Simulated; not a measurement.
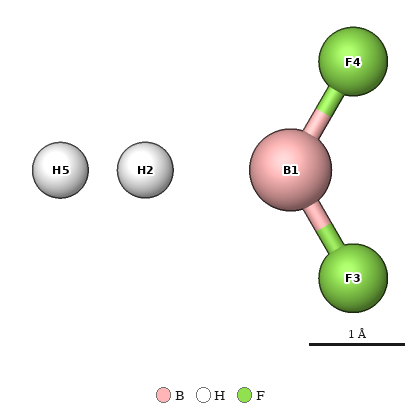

The structure as given in the input (ball-and-stick view, seen on its broad side; atoms are numbered from 1 in the order of the input). Bond lengths as drawn: B–F 1.32 Å.

Run report: BH$_{2}$F$_{2}$, molecular dynamics (part 1 of 3)

BH$_{2}$F$_{2}$, multiplicity 2, computed with UKS r2SCAN-D4/6-31G*.

It belongs to a series of runs on one base structure; here: dynamics from the highest image of the converged band. Figures and captions count atoms from 1; the log counts them from 0 in places.

**Input file**
```yaml
crystal:
  periodic: [false, false, false]
  atoms:
    - { symbol: B, position_ang: [-1.0e-06, -0.030357, -0.028434] }
    - { symbol: H, position_ang: [-1.0e-06, -0.023978, 1.509028] }
    - { symbol: F, position_ang: [1.140357, 0.016226, -0.686047] }
    - { symbol: F, position_ang: [-1.140357, 0.016227, -0.68605] }
    - { symbol: H, position_ang: [2.0e-06, 0.021882, 2.411504] }
magnetization:
  spin_polarized: true
  initial_magnetization: 1
basis:
  gaussian: { orbitals: "6-31G*" }
hamiltonian:
  xc: r2scan
  dispersion: d4
md:
  timestep: 0.5
  n_steps: 200
  ensemble: nve
  temperature: 100.0
  initial_velocities: maxwell_boltzmann
  seed: 10616
```

Machine: 1 thread of Arm Neoverse V1, 24 GiB of memory available, shared host.

Command:
```bash
dft run input.yaml --threads 1 --pin off --max-ram 2048MiB --backend cpu --events-out ev --progress --plain --runs-dir out
```

**Log**
```
Engine: dft, aarch64-unknown-linux-gnu
Functional definition: r2SCAN
  parameter k0 = 0.174
  parameter k1 = 0.065
  parameter a1 = 4.9479
  exchange = r2scan_x(k0 = k0, k1 = k1, a1 = a1)
  correlation = r2scan_c
489 factors; their error is unknown
mean field evaluation 1: about -6138.1908 eV, gradient 2.2e1 eV
mean field evaluation 2: about -6135.9762 eV, gradient 3.5e1 eV
mean field evaluation 4: about -6139.5686 eV, gradient 3.5e-1 eV
mean field evaluation 8: about -6139.5446 eV, gradient 1.3e-2 eV
mean field -6139.54461179 eV, -225.6241029504 hartree, gradient 1.7e-5 eV, S^2 0.761419; 0 other end points of the search recorded, 0 dependent functions left out
the calculation of the forces begins
reference -6139.54461699 eV, -225.6241031415 hartree; 13, 12 occupied and 36, 37 virtual orbitals, 489 factors
md step     0: t =     0.00 fs  T =   100.0 K  F+E_penalty+E_count = -6139.55628247 eV  E_kin = 0.038778 eV  conserved = -6139.51750447 eV  (29 SCF iters)
these checks for a lower state are left out or cut short: starts, cluster_reference, orbital_swaps, neighbouring_geometries, increment
489 factors; their error is unknown
mean field evaluation 16: about -6139.5692 eV, gradient 1.6e-1 eV
mean field -6139.54420503 eV, -225.6240880023 hartree, gradient 1.2e-5 eV, S^2 0.761323; 0 other end points of the search recorded, 0 dependent functions left out
the calculation of the forces begins
reference -6139.54421022 eV, -225.6240881932 hartree; 13, 12 occupied and 36, 37 virtual orbitals, 489 factors
md step     1: t =     0.50 fs  T =    98.7 K  F+E_penalty+E_count = -6139.55578814 eV  E_kin = 0.038287 eV  conserved = -6139.51750121 eV  (27 SCF iters)
[... from here on the SCF iterations and repeated set-up lines of each step are left out, up to the last step ...]
md step     2: t =     1.00 fs  T =    95.1 K  F+E_penalty+E_count = -6139.55436223 eV  E_kin = 0.036868 eV  conserved = -6139.51749455 eV  (26 SCF iters)
md step     3: t =     1.50 fs  T =    89.3 K  F+E_penalty+E_count = -6139.55210552 eV  E_kin = 0.034620 eV  conserved = -6139.51748504 eV  (26 SCF iters)
md step     4: t =     2.00 fs  T =    81.7 K  F+E_penalty+E_count = -6139.54916380 eV  E_kin = 0.031690 eV  conserved = -6139.51747356 eV  (27 SCF iters)
md step     5: t =     2.50 fs  T =    72.9 K  F+E_penalty+E_count = -6139.54571497 eV  E_kin = 0.028254 eV  conserved = -6139.51746100 eV  (27 SCF iters)
md step     6: t =     3.00 fs  T =    63.2 K  F+E_penalty+E_count = -6139.54195516 eV  E_kin = 0.024507 eV  conserved = -6139.51744822 eV  (24 SCF iters)
md step     7: t =     3.50 fs  T =    53.2 K  F+E_penalty+E_count = -6139.53808517 eV  E_kin = 0.020649 eV  conserved = -6139.51743597 eV  (26 SCF iters)
md step     8: t =     4.00 fs  T =    43.5 K  F+E_penalty+E_count = -6139.53429887 eV  E_kin = 0.016874 eV  conserved = -6139.51742479 eV  (26 SCF iters)
md step     9: t =     4.50 fs  T =    34.5 K  F+E_penalty+E_count = -6139.53077421 eV  E_kin = 0.013359 eV  conserved = -6139.51741502 eV  (26 SCF iters)
md step    10: t =     5.00 fs  T =    26.5 K  F+E_penalty+E_count = -6139.52766718 eV  E_kin = 0.010260 eV  conserved = -6139.51740689 eV  (26 SCF iters)
md step    11: t =     5.50 fs  T =    19.9 K  F+E_penalty+E_count = -6139.52510796 eV  E_kin = 0.007707 eV  conserved = -6139.51740052 eV  (26 SCF iters)
md step    12: t =     6.00 fs  T =    15.0 K  F+E_penalty+E_count = -6139.52319868 eV  E_kin = 0.005803 eV  conserved = -6139.51739598 eV  (25 SCF iters)
md step    13: t =     6.50 fs  T =    11.9 K  F+E_penalty+E_count = -6139.52201193 eV  E_kin = 0.004619 eV  conserved = -6139.51739335 eV  (27 SCF iters)
md step    14: t =     7.00 fs  T =    10.8 K  F+E_penalty+E_count = -6139.52158959 eV  E_kin = 0.004197 eV  conserved = -6139.51739269 eV  (27 SCF iters)
md step    15: t =     7.50 fs  T =    11.7 K  F+E_penalty+E_count = -6139.52194176 eV  E_kin = 0.004548 eV  conserved = -6139.51739406 eV  (27 SCF iters)
md step    16: t =     8.00 fs  T =    14.6 K  F+E_penalty+E_count = -6139.52304611 eV  E_kin = 0.005649 eV  conserved = -6139.51739747 eV  (27 SCF iters)
md step    17: t =     8.50 fs  T =    19.2 K  F+E_penalty+E_count = -6139.52484784 eV  E_kin = 0.007445 eV  conserved = -6139.51740285 eV  (27 SCF iters)
md step    18: t =     9.00 fs  T =    25.4 K  F+E_penalty+E_count = -6139.52726073 eV  E_kin = 0.009851 eV  conserved = -6139.51740998 eV  (27 SCF iters)
md step    19: t =     9.50 fs  T =    32.9 K  F+E_penalty+E_count = -6139.53017003 eV  E_kin = 0.012751 eV  conserved = -6139.51741877 eV  (27 SCF iters)
md step    20: t =    10.00 fs  T =    41.3 K  F+E_penalty+E_count = -6139.53343612 eV  E_kin = 0.016007 eV  conserved = -6139.51742878 eV  (27 SCF iters)
md step    21: t =    10.50 fs  T =    50.2 K  F+E_penalty+E_count = -6139.53690067 eV  E_kin = 0.019461 eV  conserved = -6139.51743953 eV  (28 SCF iters)
md step    22: t =    11.00 fs  T =    59.2 K  F+E_penalty+E_count = -6139.54039381 eV  E_kin = 0.022943 eV  conserved = -6139.51745053 eV  (26 SCF iters)
md step    23: t =    11.50 fs  T =    67.8 K  F+E_penalty+E_count = -6139.54374253 eV  E_kin = 0.026281 eV  conserved = -6139.51746117 eV  (27 SCF iters)
md step    24: t =    12.00 fs  T =    75.6 K  F+E_penalty+E_count = -6139.54677986 eV  E_kin = 0.029309 eV  conserved = -6139.51747086 eV  (27 SCF iters)
md step    25: t =    12.50 fs  T =    82.2 K  F+E_penalty+E_count = -6139.54935427 eV  E_kin = 0.031875 eV  conserved = -6139.51747902 eV  (27 SCF iters)
md step    26: t =    13.00 fs  T =    87.3 K  F+E_penalty+E_count = -6139.55133890 eV  E_kin = 0.033854 eV  conserved = -6139.51748510 eV  (27 SCF iters)
md step    27: t =    13.50 fs  T =    90.6 K  F+E_penalty+E_count = -6139.55263973 eV  E_kin = 0.035151 eV  conserved = -6139.51748868 eV  (27 SCF iters)
md step    28: t =    14.00 fs  T =    92.1 K  F+E_penalty+E_count = -6139.55320238 eV  E_kin = 0.035713 eV  conserved = -6139.51748944 eV  (27 SCF iters)
md step    29: t =    14.50 fs  T =    91.6 K  F+E_penalty+E_count = -6139.55301683 eV  E_kin = 0.035530 eV  conserved = -6139.51748721 eV  (27 SCF iters)
md step    30: t =    15.00 fs  T =    89.3 K  F+E_penalty+E_count = -6139.55211975 eV  E_kin = 0.034638 eV  conserved = -6139.51748208 eV  (27 SCF iters)
md step    31: t =    15.50 fs  T =    85.4 K  F+E_penalty+E_count = -6139.55059407 eV  E_kin = 0.033120 eV  conserved = -6139.51747420 eV  (27 SCF iters)
md step    32: t =    16.00 fs  T =    80.2 K  F+E_penalty+E_count = -6139.54856601 eV  E_kin = 0.031102 eV  conserved = -6139.51746378 eV  (27 SCF iters)
md step    33: t =    16.50 fs  T =    74.1 K  F+E_penalty+E_count = -6139.54620023 eV  E_kin = 0.028749 eV  conserved = -6139.51745133 eV  (27 SCF iters)
md step    34: t =    17.00 fs  T =    67.7 K  F+E_penalty+E_count = -6139.54369281 eV  E_kin = 0.026255 eV  conserved = -6139.51743736 eV  (27 SCF iters)
md step    35: t =    17.50 fs  T =    61.5 K  F+E_penalty+E_count = -6139.54126372 eV  E_kin = 0.023841 eV  conserved = -6139.51742236 eV  (27 SCF iters)
md step    36: t =    18.00 fs  T =    56.1 K  F+E_penalty+E_count = -6139.53914907 eV  E_kin = 0.021742 eV  conserved = -6139.51740680 eV  (27 SCF iters)
md step    37: t =    18.50 fs  T =    52.1 K  F+E_penalty+E_count = -6139.53759419 eV  E_kin = 0.020203 eV  conserved = -6139.51739103 eV  (26 SCF iters)
md step    38: t =    19.00 fs  T =    50.2 K  F+E_penalty+E_count = -6139.53684831 eV  E_kin = 0.019473 eV  conserved = -6139.51737531 eV  (27 SCF iters)
md step    39: t =    19.50 fs  T =    51.1 K  F+E_penalty+E_count = -6139.53716147 eV  E_kin = 0.019802 eV  conserved = -6139.51735959 eV  (33 SCF iters)
md step    40: t =    20.00 fs  T =    55.3 K  F+E_penalty+E_count = -6139.53878459 eV  E_kin = 0.021441 eV  conserved = -6139.51734381 eV  (32 SCF iters)
md step    41: t =    20.50 fs  T =    63.6 K  F+E_penalty+E_count = -6139.54197188 eV  E_kin = 0.024644 eV  conserved = -6139.51732784 eV  (32 SCF iters)
md step    42: t =    21.00 fs  T =    76.5 K  F+E_penalty+E_count = -6139.54698475 eV  E_kin = 0.029673 eV  conserved = -6139.51731180 eV  (31 SCF iters)
md step    43: t =    21.50 fs  T =    94.9 K  F+E_penalty+E_count = -6139.55409304 eV  E_kin = 0.036797 eV  conserved = -6139.51729633 eV  (33 SCF iters)
md step    44: t =    22.00 fs  T =   119.4 K  F+E_penalty+E_count = -6139.56356830 eV  E_kin = 0.046285 eV  conserved = -6139.51728356 eV  (33 SCF iters)
md step    45: t =    22.50 fs  T =   150.6 K  F+E_penalty+E_count = -6139.57565892 eV  E_kin = 0.058382 eV  conserved = -6139.51727735 eV  (33 SCF iters)
md step    46: t =    23.00 fs  T =   188.9 K  F+E_penalty+E_count = -6139.59053779 eV  E_kin = 0.073253 eV  conserved = -6139.51728486 eV  (33 SCF iters)
md step    47: t =    23.50 fs  T =   234.4 K  F+E_penalty+E_count = -6139.60820565 eV  E_kin = 0.090888 eV  conserved = -6139.51731742 eV  (32 SCF iters)
md step    48: t =    24.00 fs  T =   286.1 K  F+E_penalty+E_count = -6139.62833474 eV  E_kin = 0.110944 eV  conserved = -6139.51739090 eV  (32 SCF iters)
md step    49: t =    24.50 fs  T =   341.8 K  F+E_penalty+E_count = -6139.65005038 eV  E_kin = 0.132527 eV  conserved = -6139.51752298 eV  (33 SCF iters)
md step    50: t =    25.00 fs  T =   397.0 K  F+E_penalty+E_count = -6139.67169304 eV  E_kin = 0.153966 eV  conserved = -6139.51772717 eV  (32 SCF iters)
md step    51: t =    25.50 fs  T =   445.2 K  F+E_penalty+E_count = -6139.69065779 eV  E_kin = 0.172659 eV  conserved = -6139.51799898 eV  (33 SCF iters)
md step    52: t =    26.00 fs  T =   477.6 K  F+E_penalty+E_count = -6139.70351533 eV  E_kin = 0.185221 eV  conserved = -6139.51829395 eV  (32 SCF iters)
md step    53: t =    26.50 fs  T =   485.2 K  F+E_penalty+E_count = -6139.70669297 eV  E_kin = 0.188170 eV  conserved = -6139.51852306 eV  (32 SCF iters)
md step    54: t =    27.00 fs  T =   462.3 K  F+E_penalty+E_count = -6139.69781769 eV  E_kin = 0.179260 eV  conserved = -6139.51855741 eV  (31 SCF iters)
md step    55: t =    27.50 fs  T =   410.6 K  F+E_penalty+E_count = -6139.67753294 eV  E_kin = 0.159235 eV  conserved = -6139.51829752 eV  (31 SCF iters)
md step    56: t =    28.00 fs  T =   343.2 K  F+E_penalty+E_count = -6139.65083984 eV  E_kin = 0.133084 eV  conserved = -6139.51775592 eV  (31 SCF iters)
md step    57: t =    28.50 fs  T =   282.7 K  F+E_penalty+E_count = -6139.62674426 eV  E_kin = 0.109638 eV  conserved = -6139.51710624 eV  (32 SCF iters)
md step    58: t =    29.00 fs  T =   254.9 K  F+E_penalty+E_count = -6139.61550346 eV  E_kin = 0.098852 eV  conserved = -6139.51665098 eV  (31 SCF iters)
md step    59: t =    29.50 fs  T =   277.2 K  F+E_penalty+E_count = -6139.62413490 eV  E_kin = 0.107493 eV  conserved = -6139.51664142 eV  (31 SCF iters)
md step    60: t =    30.00 fs  T =   349.8 K  F+E_penalty+E_count = -6139.65275129 eV  E_kin = 0.135653 eV  conserved = -6139.51709870 eV  (31 SCF iters)
md step    61: t =    30.50 fs  T =   455.1 K  F+E_penalty+E_count = -6139.69426440 eV  E_kin = 0.176466 eV  conserved = -6139.51779879 eV  (31 SCF iters)
md step    62: t =    31.00 fs  T =   565.4 K  F+E_penalty+E_count = -6139.73767232 eV  E_kin = 0.219237 eV  conserved = -6139.51843547 eV  (27 SCF iters)
md step    63: t =    31.50 fs  T =   654.6 K  F+E_penalty+E_count = -6139.77263926 eV  E_kin = 0.253836 eV  conserved = -6139.51880342 eV  (31 SCF iters)
md step    64: t =    32.00 fs  T =   706.2 K  F+E_penalty+E_count = -6139.79272331 eV  E_kin = 0.273865 eV  conserved = -6139.51885824 eV  (32 SCF iters)
md step    65: t =    32.50 fs  T =   715.8 K  F+E_penalty+E_count = -6139.79623416 eV  E_kin = 0.277558 eV  conserved = -6139.51867585 eV  (32 SCF iters)
md step    66: t =    33.00 fs  T =   688.3 K  F+E_penalty+E_count = -6139.78527050 eV  E_kin = 0.266904 eV  conserved = -6139.51836641 eV  (31 SCF iters)
md step    67: t =    33.50 fs  T =   634.6 K  F+E_penalty+E_count = -6139.76411471 eV  E_kin = 0.246092 eV  conserved = -6139.51802229 eV  (32 SCF iters)
md step    68: t =    34.00 fs  T =   567.6 K  F+E_penalty+E_count = -6139.73781151 eV  E_kin = 0.220111 eV  conserved = -6139.51770086 eV  (33 SCF iters)
md step    69: t =    34.50 fs  T =   499.8 K  F+E_penalty+E_count = -6139.71123326 eV  E_kin = 0.193805 eV  conserved = -6139.51742841 eV  (32 SCF iters)
md step    70: t =    35.00 fs  T =   442.0 K  F+E_penalty+E_count = -6139.68860258 eV  E_kin = 0.171389 eV  conserved = -6139.51721348 eV  (32 SCF iters)
md step    71: t =    35.50 fs  T =   402.9 K  F+E_penalty+E_count = -6139.67329766 eV  E_kin = 0.156240 eV  conserved = -6139.51705811 eV  (34 SCF iters)
md step    72: t =    36.00 fs  T =   388.9 K  F+E_penalty+E_count = -6139.66777537 eV  E_kin = 0.150810 eV  conserved = -6139.51696525 eV  (34 SCF iters)
md step    73: t =    36.50 fs  T =   403.7 K  F+E_penalty+E_count = -6139.67350035 eV  E_kin = 0.156558 eV  conserved = -6139.51694209 eV  (33 SCF iters)
md step    74: t =    37.00 fs  T =   448.2 K  F+E_penalty+E_count = -6139.69082375 eV  E_kin = 0.173822 eV  conserved = -6139.51700198 eV  (33 SCF iters)
md step    75: t =    37.50 fs  T =   519.9 K  F+E_penalty+E_count = -6139.71878241 eV  E_kin = 0.201616 eV  conserved = -6139.51716668 eV  (33 SCF iters)
md step    76: t =    38.00 fs  T =   612.1 K  F+E_penalty+E_count = -6139.75481397 eV  E_kin = 0.237359 eV  conserved = -6139.51745474 eV  (32 SCF iters)
md step    77: t =    38.50 fs  T =   713.5 K  F+E_penalty+E_count = -6139.79454012 eV  E_kin = 0.276674 eV  conserved = -6139.51786568 eV  (33 SCF iters)
md step    78: t =    39.00 fs  T =   808.3 K  F+E_penalty+E_count = -6139.83181706 eV  E_kin = 0.313442 eV  conserved = -6139.51837546 eV  (32 SCF iters)
md step    79: t =    39.50 fs  T =   877.8 K  F+E_penalty+E_count = -6139.85928321 eV  E_kin = 0.340399 eV  conserved = -6139.51888372 eV  (27 SCF iters)
md step    80: t =    40.00 fs  T =   904.1 K  F+E_penalty+E_count = -6139.86984144 eV  E_kin = 0.350587 eV  conserved = -6139.51925464 eV  (32 SCF iters)
md step    81: t =    40.50 fs  T =   876.0 K  F+E_penalty+E_count = -6139.85897039 eV  E_kin = 0.339699 eV  conserved = -6139.51927159 eV  (32 SCF iters)
md step    82: t =    41.00 fs  T =   796.6 K  F+E_penalty+E_count = -6139.82770282 eV  E_kin = 0.308901 eV  conserved = -6139.51880218 eV  (31 SCF iters)
md step    83: t =    41.50 fs  T =   687.7 K  F+E_penalty+E_count = -6139.78454397 eV  E_kin = 0.266667 eV  conserved = -6139.51787708 eV  (32 SCF iters)
md step    84: t =    42.00 fs  T =   587.1 K  F+E_penalty+E_count = -6139.74451168 eV  E_kin = 0.227663 eV  conserved = -6139.51684821 eV  (32 SCF iters)
md step    85: t =    42.50 fs  T =   534.9 K  F+E_penalty+E_count = -6139.72366792 eV  E_kin = 0.207418 eV  conserved = -6139.51624990 eV  (32 SCF iters)
md step    86: t =    43.00 fs  T =   553.8 K  F+E_penalty+E_count = -6139.73120090 eV  E_kin = 0.214769 eV  conserved = -6139.51643201 eV  (32 SCF iters)
md step    87: t =    43.50 fs  T =   637.0 K  F+E_penalty+E_count = -6139.76431522 eV  E_kin = 0.247032 eV  conserved = -6139.51728354 eV  (32 SCF iters)
md step    88: t =    44.00 fs  T =   751.8 K  F+E_penalty+E_count = -6139.80984253 eV  E_kin = 0.291518 eV  conserved = -6139.51832443 eV  (31 SCF iters)
md step    89: t =    44.50 fs  T =   856.7 K  F+E_penalty+E_count = -6139.85127692 eV  E_kin = 0.332200 eV  conserved = -6139.51907709 eV  (30 SCF iters)
md step    90: t =    45.00 fs  T =   919.8 K  F+E_penalty+E_count = -6139.87601331 eV  E_kin = 0.356680 eV  conserved = -6139.51933369 eV  (31 SCF iters)
md step    91: t =    45.50 fs  T =   927.5 K  F+E_penalty+E_count = -6139.87882080 eV  E_kin = 0.359670 eV  conserved = -6139.51915088 eV  (31 SCF iters)
md step    92: t =    46.00 fs  T =   883.5 K  F+E_penalty+E_count = -6139.86132912 eV  E_kin = 0.342617 eV  conserved = -6139.51871226 eV  (31 SCF iters)
md step    93: t =    46.50 fs  T =   802.7 K  F+E_penalty+E_count = -6139.82946286 eV  E_kin = 0.311271 eV  conserved = -6139.51819203 eV  (31 SCF iters)
md step    94: t =    47.00 fs  T =   704.2 K  F+E_penalty+E_count = -6139.79078383 eV  E_kin = 0.273076 eV  conserved = -6139.51770805 eV  (33 SCF iters)
md step    95: t =    47.50 fs  T =   606.8 K  F+E_penalty+E_count = -6139.75260508 eV  E_kin = 0.235287 eV  conserved = -6139.51731765 eV  (33 SCF iters)
md step    96: t =    48.00 fs  T =   525.9 K  F+E_penalty+E_count = -6139.72097942 eV  E_kin = 0.203940 eV  conserved = -6139.51703964 eV  (33 SCF iters)
md step    97: t =    48.50 fs  T =   473.0 K  F+E_penalty+E_count = -6139.70029372 eV  E_kin = 0.183418 eV  conserved = -6139.51687547 eV  (28 SCF iters)
md step    98: t =    49.00 fs  T =   454.8 K  F+E_penalty+E_count = -6139.69316685 eV  E_kin = 0.176345 eV  conserved = -6139.51682230 eV  (25 SCF iters)
md step    99: t =    49.50 fs  T =   473.4 K  F+E_penalty+E_count = -6139.70044712 eV  E_kin = 0.183566 eV  conserved = -6139.51688071 eV  (27 SCF iters)
md step   100: t =    50.00 fs  T =   526.4 K  F+E_penalty+E_count = -6139.72119328 eV  E_kin = 0.204137 eV  conserved = -6139.51705585 eV  (33 SCF iters)
md step   101: t =    50.50 fs  T =   606.7 K  F+E_penalty+E_count = -6139.75262025 eV  E_kin = 0.235268 eV  conserved = -6139.51735200 eV  (32 SCF iters)
md step   102: t =    51.00 fs  T =   702.2 K  F+E_penalty+E_count = -6139.79007677 eV  E_kin = 0.272310 eV  conserved = -6139.51776657 eV  (32 SCF iters)
md step   103: t =    51.50 fs  T =   796.6 K  F+E_penalty+E_count = -6139.82718315 eV  E_kin = 0.308911 eV  conserved = -6139.51827255 eV  (32 SCF iters)
md step   104: t =    52.00 fs  T =   870.5 K  F+E_penalty+E_count = -6139.85635906 eV  E_kin = 0.337559 eV  conserved = -6139.51879972 eV  (32 SCF iters)
md step   105: t =    52.50 fs  T =   904.8 K  F+E_penalty+E_count = -6139.87005640 eV  E_kin = 0.350851 eV  conserved = -6139.51920573 eV  (32 SCF iters)
md step   106: t =    53.00 fs  T =   886.2 K  F+E_penalty+E_count = -6139.86296708 eV  E_kin = 0.343664 eV  conserved = -6139.51930305 eV  (32 SCF iters)
md step   107: t =    53.50 fs  T =   814.8 K  F+E_penalty+E_count = -6139.83487483 eV  E_kin = 0.315961 eV  conserved = -6139.51891364 eV  (32 SCF iters)
md step   108: t =    54.00 fs  T =   709.1 K  F+E_penalty+E_count = -6139.79303252 eV  E_kin = 0.274991 eV  conserved = -6139.51804166 eV  (33 SCF iters)
```

Cost: the r2SCAN-D4/6-31G* dynamics run behind this (5 atoms in its input) took 9.8 min of wall time on one thread of Arm Neoverse V1. The machine was shared, and the program was a development build.
